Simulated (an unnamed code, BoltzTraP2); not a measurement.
# Strain and the band edges of LiCuI2 (invented, CuAu-ordered zincblende type)

Aim: how do the band edges of LiCuI2 (invented, CuAu-ordered zincblende type) move and split under small strains? The cell was relaxed beforehand at this level; its volume lies 11.6 % under that of the starting entry.

Main program and level: unnamed code; DFT PBEsol, scalar-relativistic, plane waves, PAW.

## Step 1: Set-up

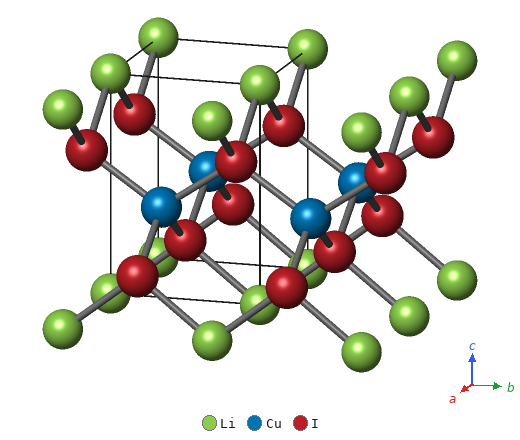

The starting structure, seen slightly off an axis (lithium green, copper blue, iodine red). 2×2×1 cells are drawn. Some periodic images of atoms are drawn too.

## Step 2: Tighter thresholds

The runs that follow take small differences, which need a base closer to rest than an ordinary relaxation gives.

File input.yaml:

```yaml
crystal:
  lattice:
    - [4.2960791912, 0.0, 0.0]
    - [0.0, 4.2960791912, 0.0]
    - [0.0, 0.0, 6.2017122108]
  atoms:
    - { symbol: Li, position: [0.0, 0.0, 0.0] }
    - { symbol: Cu, position: [0.5, 0.5, 0.5] }
    - { symbol: I, position: [0.0, 0.5, 0.2673834275] }
    - { symbol: I, position: [0.5, 0.0, 0.7326165725] }
kpoints:
  mp_grid: { grid: [6, 6, 6] }
hamiltonian:
  xc: pbesol
scf:
  occupations: { method: fixed }
output:
  forces: true
  stress: true
  eigenvalues: true
relax:
  adjacent_minimum: "off"
  f_tol: 0.001
  max_steps: 60
  cell: { stress_tol: 0.01 }
```

Command:

```console
$ dft run input.yaml --threads 2 --pin off --max-ram 5120MiB --backend cpu --events-out ev --progress --plain --runs-dir out
```

Numbers of over 12 decimals in the logs are rounded to 6 here.

The program printed:

```text
Engine: dft, x86_64-unknown-linux-gnu
Pseudopotentials: kind: paw
Pseudopotential: Li, paw, valence charge 3, recommended cutoff 420 eV (normal), Li.paw
Pseudopotential: Cu, paw, valence charge 19, recommended cutoff 420 eV (normal), Cu.paw
Pseudopotential: I, paw, valence charge 17, recommended cutoff 420 eV (normal), I.paw
Functional definition: PBEsol
  exchange = pbesol_x
[...]
F+E_penalty+E_count = -21658.93114562 eV   max|allowed force component| = 2.626e-4 eV/Å   (the final SCF, on the basis selected at the relaxed cell)
  cell:  # Å, volume = 114.6126 Å³
    - [4.297100, 0, 0]
    - [0, 4.297100, 0]
    - [0, 0, 6.206993]
  atoms:
    - { symbol: Li, position: [0, 0, 0] }
    - { symbol: Cu, position: [0.5, 0.5, 0.5] }
    - { symbol: I, position: [0, 0.5, 0.267488] }
    - { symbol: I, position: [0.5, 0, 0.732512] }
[key lines of the parts left out:]
SCF converged after 7 iterations
Free energy (F): -21658.931146 eV
Fermi energy:    5.880223 eV
P = ⅓ Tr σ = -0.0011 GPa (-0.011 kbar)
```

Elapsed: 20 s, on 2 threads of Intel Xeon Platinum 8559C (Emerald Rapids), shared host; peak memory 0.49 GiB.

Little changed from the start: no atom moved by 0.005 Å and no cell edge by 0.1 %.

This step gave:

| Property | Result |
| --- | --- |
| free energy | -21658.9311 eV |
| pressure | -0.001053 GPa |
| energy per atom | -5414.7328 eV |
| volume per atom | 28.65 Å³ |
| VBM k | 0, 0, 0 |
| CBM k | 0, 0, 0 |
| gap on the ground-state mesh | 2.082 eV |
| direct gap on the ground-state mesh | 2.082 eV |

## Step 3: Curvature at the band edges

The curvature is taken from levels at small steps around each extremum, in 13 directions and at two step lengths.

File input.yaml:

```yaml
crystal:
  lattice:
    - [4.2971001835, 0.0, 0.0]
    - [0.0, 4.2971001835, 0.0]
    - [0.0, 0.0, 6.2069930768]
  atoms:
    - { symbol: Li, position: [0.0, 0.0, 0.0] }
    - { symbol: Cu, position: [0.5, 0.5, 0.5] }
    - { symbol: I, position: [0.0, 0.5, 0.2674876855] }
    - { symbol: I, position: [0.5, 0.0, 0.7325123145] }
kpoints:
  mp_grid: { grid: [6, 6, 6] }
hamiltonian:
  xc: pbesol
scf:
  occupations: { method: gaussian, width: 0.01 }
  n_extra_bands: 10
output:
  eigenvalues: true
  eigenstates:
    kpoints:
      - [0.0, 0.0, 0.0]
      - [0.005471238, 0.0, 0.0]
      - [0.0, 0.005471238, 0.0]
      - [0.0, 0.0, 0.007902989]
      - [0.003868749, 0.003868749, 0.0]
      - [0.003868749, -0.003868749, 0.0]
      - [0.003868749, 0.0, 0.005588257]
      - [0.003868749, 0.0, -0.005588257]
      [... 204 more points cut here ...]
checkpoint:
  read: start.run
  write: ck
  compress: false
  write_wavefunctions: false
  write_every: 100000
```

The program printed:

```text
Warning: checkpoint.read: basis.xc_grid differs: saved 2, current 1 (points along each axis for each point of the dense box; where the key is left out runs that use forces, runs that use the stress, dielectric runs by a finite field, finite-displacement phonons, runs of phonons.displacement_patterns under a GGA or a meta-GGA, phonons by method: dfpt, dielectric runs by the response, runs on support functions, runs on [...]
[...]
--- Band table (eV; the first three rows and the last of 40) ---
  k-point 0: bands = [... 24 lower, 4.5523, 5.8250, 5.8802, 5.8802, 7.9617, 8.8383, 10.0281, 11.2273, ... 6 higher]
  k-point 1: bands = [... 24 lower, 4.5552, 5.6543, 5.8122, 5.8122, 8.3360, 8.9642, 10.0461, 11.1659, ... 6 higher]
  k-point 2: bands = [... 24 lower, 4.5592, 5.4253, 5.6785, 5.6785, 9.0382, 9.3066, 9.9768, 11.1836, ... 6 higher]
  k-point 39: bands = [... 24 lower, 4.5108, 4.5108, 4.6870, 4.8874, 10.5845, 10.5845, 11.0792, 12.1131, ... 6 higher]
[key lines of the parts left out:]
SCF converged after 3 iterations
Free energy (F): -21658.931156 eV
Fermi energy:    6.921002 eV
```

The job ended after 19 s (2 threads; peak memory 0.74 GiB; 37 s of CPU time).

This step gave:

```yaml
free_energy: -21658.9312 eV
gap: 2.082 eV
least_direct_gap_at_the_extrema: 2.082 eV
```

Principal masses from central differences at 0.008 and 0.03 1/Å; none where several bands meet, where no mass tensor could be fitted or where the gap at the point is too small for a parabola. Band extrema:

| band | point | k1 | k2 | k3 | valleys in the zone | degeneracy | E - E_VBM (eV) | direct gap there (eV) | m1 (m_e) | m2 (m_e) | m3 (m_e) | DOS mass of one valley (m_e) | conductivity mass (m_e) | non-parabolicity (1/eV) |
| --- | --- | --- | --- | --- | --- | --- | --- | --- | --- | --- | --- | --- | --- | --- |
| conduction | Γ | 0 | 0 | 0 | 1 | 1 | 2.082 | 2.082 | 0.223 | 0.223 | 0.25 | 0.232 | 0.231 | - |
| conduction | R | 0 | -0.5 | -0.5 | 2 | 1 | 2.572 | 2.91 | 0.207 | 0.325 | 0.624 | 0.348 | 0.316 | - |
| conduction | M | -0.5 | -0.5 | 0 | 1 | 2 | 2.959 | 4.001 | - | - | - | - | - | - |
| valence | Γ | 0 | 0 | 0 | 1 | 2 | 0 | 2.082 | - | - | - | - | - | - |

The refined gap is 2.082 eV, within a few meV of the value on the ground-state mesh. Spin–orbit coupling is left out, and with these heavy atoms it can move the edges and change the masses.

## Step 4: Strained cell: uniform, +0.5 %

Uniform scaling of the cell gives the volume potentials and the stiffness against it.

The cell differs from the one that the last finished run ended in (a 4.297 → 4.319 Å, b 4.297 → 4.319 Å, c 6.207 → 6.238 Å).

File input.yaml:

```yaml
crystal:
  lattice:
    - [4.3185856845, 0.0, 0.0]
    - [0.0, 4.3185856845, 0.0]
    - [0.0, 0.0, 6.2380280422]
  atoms:
    - { symbol: Li, position: [0.0, 0.0, 0.0] }
    - { symbol: Cu, position: [0.5, 0.5, 0.5] }
    - { symbol: I, position: [0.0, 0.5, 0.2674876855] }
    - { symbol: I, position: [0.5, 0.0, 0.7325123145] }
kpoints:
  mp_grid: { grid: [6, 6, 4] }
hamiltonian:
  xc: pbesol
scf:
  occupations: { method: gaussian, width: 0.01 }
  n_extra_bands: 8
output:
  forces: true
  stress: true
  eigenvalues: true
  eigenstates:
    kpoints: [[0.0, 0.0, 0.0], [0.0, 0.5, 0.5], [0.5, 0.0, 0.5], [0.0, 0.0, 0.0]]
  write_potential: true
  volumetric_format: npy
relax:
  adjacent_minimum: "off"
  f_tol: 0.002
  max_steps: 30
```

The program printed:

```text
[...]
k-point 29: bands = [... 24 lower, 4.3811, 4.3811, 4.5606, 4.7511, 10.4136, 10.4136, 10.8763, 11.9199, ... 4 higher]
--- Relaxed structure (4 steps of the walk, 4 accepted, 0 SCFs on fresh bases) ---
  F+E_penalty+E_count = -21658.92899523 eV   max|allowed force component| = 1.714e-4 eV/Å
  atoms:
    - { symbol: Li, position: [0, 0.0, 0.0] }
    - { symbol: Cu, position: [0.5, 0.5, 0.5] }
    - { symbol: I, position: [0, 0.5, 0.268746] }
    - { symbol: I, position: [0.5, 0.0, 0.731254] }
[key lines of the parts left out:]
SCF converged after 2 iterations
Free energy (F): -21658.928995 eV
Fermi energy:    6.737598 eV
P = ⅓ Tr σ = -0.3848 GPa (-3.848 kbar)
```

Run time: 13 s. Hardware: 2 threads; peak memory 0.5 GiB; 25 s of CPU time.

Relaxation path:

| step | energy less that of the first step (eV) | largest force component (eV/Å) |
| --- | --- | --- |
| 1 | 0.0000 | 0.0435 |
| 2 | -0.0002 | 0.0277 |
| 3 | -0.0003 | 0.0002 |
| 4 | -0.0003 | 0.0002 |

The run keeps the 8 symmetry operations that it works with, so distortions that break them were not tested.

Final coordinates:

```xyz
4
Lattice="4.3186 0.0000 0.0000 0.0000 4.3186 0.0000 0.0000 0.0000 6.2380" Properties=species:S:1:pos:R:3 pbc="T T T"
Li    0.0000    0.0000    0.0000
Cu    2.1593    2.1593    3.1190
I     0.0000    2.1593    1.6764
I     2.1593    0.0000    4.5616
```

From the run's Fermi level; bands 1 to 28 are filled. Levels at the listed points:

| k1 | k2 | k3 | band 26 (eV) | band 27 (eV) | band 28 (eV) | band 29 (eV) | band 30 (eV) | band 31 (eV) |
| --- | --- | --- | --- | --- | --- | --- | --- | --- |
| 0 | 0 | 0 | -1.071 | -1.023 | -1.023 | 1.023 | 1.953 | 3.11 |
| 0 | 0.5 | 0.5 | -1.886 | -1.37 | -1.352 | 1.534 | 3.25 | 4.579 |
| 0.5 | 0 | 0.5 | -1.886 | -1.37 | -1.352 | 1.534 | 3.25 | 4.579 |
| 0 | 0 | 0 | -1.071 | -1.023 | -1.023 | 1.023 | 1.953 | 3.11 |

The pressure is -0.38 GPa.

From the first step to the last the energy fell by 0.000 eV, and the largest move was 0.008 Å (I4 and 1 other atom alike).

## Step 5: Strained cell: uniform, -0.5 %

The same strain reversed: the difference of the two runs gives the linear term.

The cell differs from the one that the last finished run ended in (a 4.319 → 4.276 Å, b 4.319 → 4.276 Å, c 6.238 → 6.176 Å).

Changes to input.yaml since step 4:

```diff
@@ -2,5 +2,5 @@
   lattice:
-    - [4.3185856845, 0.0, 0.0]
-    - [0.0, 4.3185856845, 0.0]
-    - [0.0, 0.0, 6.2380280422]
+    - [4.2756146826, 0.0, 0.0]
+    - [0.0, 4.2756146826, 0.0]
+    - [0.0, 0.0, 6.1759581115]
   atoms:
```

The program printed:

```text
[...]
Crystal: 4 atoms, lattice volume = 112.902 Å³
Basis set: ecut = 420 eV, 2197 PW (Γ), exchange–correlation on 60×60×90 points (8 copies of the dense FFT grid, shifted against one another)
Bands: 36, of which v1, the nominal top of the filled ones, is band 28 counted from 1 (27 counted from 0)
Symmetry: 8 space group operations
[...]
k-point 29: bands = [... 24 lower, 4.6429, 4.6429, 4.8160, 5.0265, 10.7594, 10.7594, 11.2873, 12.3099, ... 4 higher]
--- Relaxed structure (4 steps of the walk, 4 accepted, 0 SCFs on fresh bases) ---
  F+E_penalty+E_count = -21658.92893261 eV   max|allowed force component| = 6.879e-5 eV/Å
  atoms:
    - { symbol: Li, position: [0, 0.0, 0.0] }
    - { symbol: Cu, position: [0.5, 0.5, 0.5] }
    - { symbol: I, position: [0, 0.5, 0.266258] }
    - { symbol: I, position: [0.5, 0.0, 0.733742] }
[key lines of the parts left out:]
SCF converged after 2 iterations
Free energy (F): -21658.928933 eV
Fermi energy:    7.108757 eV
P = ⅓ Tr σ = 0.4145 GPa (4.145 kbar)
```

The job ended after 12 s (2 threads; peak memory 0.51 GiB).

Relaxation path:

| step | energy less that of the first step (eV) | largest force component (eV/Å) |
| --- | --- | --- |
| 1 | 0.0000 | 0.0462 |
| 2 | -0.0002 | 0.0261 |
| 3 | -0.0004 | 0.0000 |
| 4 | -0.0004 | 0.0001 |

The run keeps the 8 symmetry operations that it works with, so distortions that break them were not tested.

Final coordinates:

```cif
data_structure
_symmetry_space_group_name_H-M 'P 1'
_symmetry_Int_Tables_number 1
_cell_length_a 4.2756
_cell_length_b 4.2756
_cell_length_c 6.1760
_cell_angle_alpha 90.000
_cell_angle_beta 90.000
_cell_angle_gamma 90.000
_cell_volume 112.90
loop_
_atom_site_label
_atom_site_type_symbol
_atom_site_fract_x
_atom_site_fract_y
_atom_site_fract_z
_atom_site_occupancy
Li1 Li 0.00000 0.00000 0.00000 1
Cu2 Cu 0.50000 0.50000 0.50000 1
I3 I 0.00000 0.50000 0.26626 1
I4 I 0.50000 0.00000 0.73374 1
```

From the run's Fermi level; bands 1 to 28 are filled. Levels at the listed points:

| k1 | k2 | k3 | band 26 (eV) | band 27 (eV) | band 28 (eV) | band 29 (eV) | band 30 (eV) | band 31 (eV) |
| --- | --- | --- | --- | --- | --- | --- | --- | --- |
| 0 | 0 | 0 | -1.122 | -1.059 | -1.059 | 1.059 | 1.881 | 3.103 |
| 0 | 0.5 | 0.5 | -1.956 | -1.441 | -1.406 | 1.528 | 3.271 | 4.573 |
| 0.5 | 0 | 0.5 | -1.956 | -1.441 | -1.406 | 1.528 | 3.271 | 4.573 |
| 0 | 0 | 0 | -1.122 | -1.059 | -1.059 | 1.059 | 1.881 | 3.103 |

The pressure is 0.41 GPa.

From the first step to the last the energy fell by 0.000 eV, and the largest move was 0.008 Å (I3 and 1 other atom alike).

## Step 6: Strained cell: along x, +0.5 %

A stretch along x gives the potentials and stresses for that axis.

The cell differs from the one that the last finished run ended in (a 4.276 → 4.319 Å, b 4.276 → 4.297 Å, c 6.176 → 6.207 Å).

Changes to input.yaml since step 5:

```diff
@@ -2,5 +2,5 @@
   lattice:
-    - [4.2756146826, 0.0, 0.0]
-    - [0.0, 4.2756146826, 0.0]
-    - [0.0, 0.0, 6.1759581115]
+    - [4.3185856845, 0.0, 0.0]
+    - [0.0, 4.2971001835, 0.0]
+    - [0.0, 0.0, 6.2069930768]
   atoms:
```

The program printed:

```text
[...]
Crystal: 4 atoms, lattice volume = 115.186 Å³
Basis set: ecut = 420 eV, 2221 PW (Γ), exchange–correlation on 60×60×90 points (8 copies of the dense FFT grid, shifted against one another)
Bands: 36, of which v1, the nominal top of the filled ones, is band 28 counted from 1 (27 counted from 0)
Symmetry: 4 space group operations
[...]
k-point 47: bands = [... 24 lower, 4.4622, 4.4699, 4.6450, 4.8421, 10.5306, 10.5414, 11.0205, 12.0617, ... 4 higher]
--- Relaxed structure (4 steps of the walk, 4 accepted, 0 SCFs on fresh bases) ---
  F+E_penalty+E_count = -21658.93069178 eV   max|allowed force component| = 2.173e-4 eV/Å
  atoms:
    - { symbol: Li, position: [0, 0, -0.000470348] }
    - { symbol: Cu, position: [0.5, 0.500000, 0.499467] }
    - { symbol: I, position: [0, 0.500000, 0.268368] }
    - { symbol: I, position: [0.5, 0, 0.732635] }
[key lines of the parts left out:]
SCF converged after 5 iterations
Free energy (F): -21658.930692 eV
Fermi energy:    6.860150 eV
P = ⅓ Tr σ = -0.1344 GPa (-1.344 kbar)
```

Run time: 18 s. Hardware: 2 threads; peak memory 0.52 GiB; 36 s of CPU time.

The steps of the relaxation:

| step | energy less that of the first step (eV) | largest force component (eV/Å) |
| --- | --- | --- |
| 1 | 0.0000 | 0.0286 |
| 2 | -0.0001 | 0.0122 |
| 3 | -0.0001 | 0.0065 |
| 4 | -0.0001 | 0.0002 |

The run keeps the 4 symmetry operations that it works with, so distortions that break them were not tested.

Final coordinates:

```xyz
4
Lattice="4.3186 0.0000 0.0000 0.0000 4.2971 0.0000 0.0000 0.0000 6.2070" Properties=species:S:1:pos:R:3 pbc="T T T"
Li    0.0000    0.0000   -0.0029
Cu    2.1593    2.1486    3.1002
I     0.0000    2.1486    1.6658
I     2.1593    0.0000    4.5475
```

From the run's Fermi level; bands 1 to 28 are filled. Levels at the listed points:

| k1 | k2 | k3 | band 26 (eV) | band 27 (eV) | band 28 (eV) | band 29 (eV) | band 30 (eV) | band 31 (eV) |
| --- | --- | --- | --- | --- | --- | --- | --- | --- |
| 0 | 0 | 0 | -1.086 | -1.044 | -1.031 | 1.031 | 1.922 | 3.1 |
| 0 | 0.5 | 0.5 | -1.906 | -1.388 | -1.382 | 1.516 | 3.253 | 4.575 |
| 0.5 | 0 | 0.5 | -1.916 | -1.392 | -1.365 | 1.546 | 3.263 | 4.596 |
| 0 | 0 | 0 | -1.086 | -1.044 | -1.031 | 1.031 | 1.922 | 3.1 |

First to last step the energy falls by 0.000 eV; the largest move, 0.005 Å, is that of I3.

## Step 7: Strained cell: along x, -0.5 %

The same strain reversed: the difference of the two runs gives the linear term.

The cell differs from the one that the last finished run ended in (a 4.319 → 4.276 Å).

Changes to input.yaml since step 6:

```diff
@@ -2,3 +2,3 @@
   lattice:
-    - [4.3185856845, 0.0, 0.0]
+    - [4.2756146826, 0.0, 0.0]
     - [0.0, 4.2971001835, 0.0]
```

The program printed:

```text
[...]
Crystal: 4 atoms, lattice volume = 114.039 Å³
Basis set: ecut = 420 eV, 2213 PW (Γ), exchange–correlation on 60×60×90 points (8 copies of the dense FFT grid, shifted against one another)
Bands: 36, of which v1, the nominal top of the filled ones, is band 28 counted from 1 (27 counted from 0)
Symmetry: 4 space group operations
[...]
k-point 47: bands = [... 24 lower, 4.5519, 4.5599, 4.7297, 4.9331, 10.6280, 10.6390, 11.1385, 12.1606, ... 4 higher]
--- Relaxed structure (4 steps of the walk, 4 accepted, 0 SCFs on fresh bases) ---
  F+E_penalty+E_count = -21658.93070554 eV   max|allowed force component| = 1.036e-3 eV/Å
  atoms:
    - { symbol: Li, position: [0.0, 0.0, 0.00047518] }
    - { symbol: Cu, position: [0.5, 0.5, 0.500548] }
    - { symbol: I, position: [0.0, 0.5, 0.266631] }
    - { symbol: I, position: [0.5, 0.0, 0.732346] }
[key lines of the parts left out:]
SCF converged after 5 iterations
Free energy (F): -21658.930706 eV
Fermi energy:    6.988558 eV
P = ⅓ Tr σ = 0.1379 GPa (1.379 kbar)
```

Elapsed: 18 s, on 2 threads; peak memory 0.54 GiB.

The steps of the relaxation:

| step | energy less that of the first step (eV) | largest force component (eV/Å) |
| --- | --- | --- |
| 1 | 0.0000 | 0.0298 |
| 2 | -0.0001 | 0.0133 |
| 3 | -0.0001 | 0.0066 |
| 4 | -0.0001 | 0.0010 |

Forces are held to the 4 operations that the run works with; a distortion that breaks them can't arise in this run.

Final coordinates:

```xyz
4
Lattice="4.2756 0.0000 0.0000 0.0000 4.2971 0.0000 0.0000 0.0000 6.2070" Properties=species:S:1:pos:R:3 pbc="T T T"
Li    0.0000    0.0000    0.0029
Cu    2.1378    2.1486    3.1069
I     0.0000    2.1486    1.6550
I     2.1378    0.0000    4.5457
```

From the run's Fermi level; bands 1 to 28 are filled. Levels at the listed points:

| k1 | k2 | k3 | band 26 (eV) | band 27 (eV) | band 28 (eV) | band 29 (eV) | band 30 (eV) | band 31 (eV) |
| --- | --- | --- | --- | --- | --- | --- | --- | --- |
| 0 | 0 | 0 | -1.112 | -1.056 | -1.044 | 1.044 | 1.906 | 3.109 |
| 0 | 0.5 | 0.5 | -1.941 | -1.429 | -1.381 | 1.541 | 3.262 | 4.572 |
| 0.5 | 0 | 0.5 | -1.931 | -1.424 | -1.399 | 1.511 | 3.252 | 4.551 |
| 0 | 0 | 0 | -1.112 | -1.056 | -1.044 | 1.044 | 1.906 | 3.109 |

(Part 1 of 2 ends here.)

[Launcher and loader lines and one remark on files are left out of these logs.]

[Logs are printed without paths, hosts, clocks, repeated set-up lines and the standing remarks that a program may print on its own settings, such as how far it seeks lower states.]

[Hosts, paths, dates, database ids (printed as entryN), source tags and the programs' standing remarks are cut or masked in the printed files.]
